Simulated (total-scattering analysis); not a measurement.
# Neighbours and bond angles in amorphous Cu

The sample is amorphous Cu at 300 K, 800 atoms in a periodic box. The method: classical molecular dynamics, EAM Cu potential (Mishin et al., Phys. Rev. B 63, 224106 (2001)). The density is 8.56 g/cm³. All curves are averages over 8.0 ps. How it was made: 800 atoms placed at random at 7.99 g/cm³, melted at 1830 K for 8 ps, cooled at 100 K/ps. So fast a quench leaves no time for crystals.

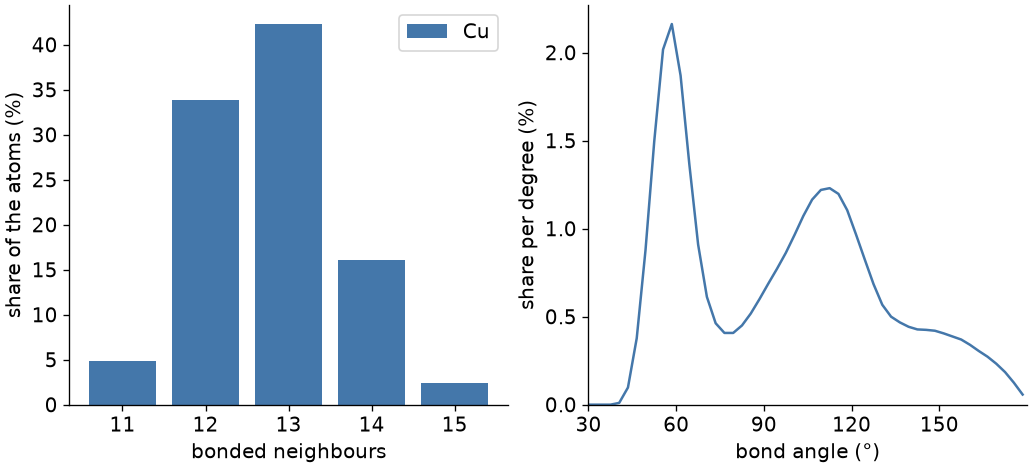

Two atoms count as bonded up to 3.32 Å for Cu–Cu, the first minimum of their pair function. 42 % of the Cu atoms have 13 neighbours (12.77 on average). The angles between two bonds at an atom cluster around 58° and 112°. An angle near 60° belongs to three atoms that are all neighbours of one another, as in dense packings.

Unless a measurement is named, the values are calculated.

Measured cost: 41 s on 1 thread of Intel Xeon Platinum 8488C (Sapphire Rapids), shared host (LAMMPS, dynamics of 32235 steps in all, Cu, 800 atoms).
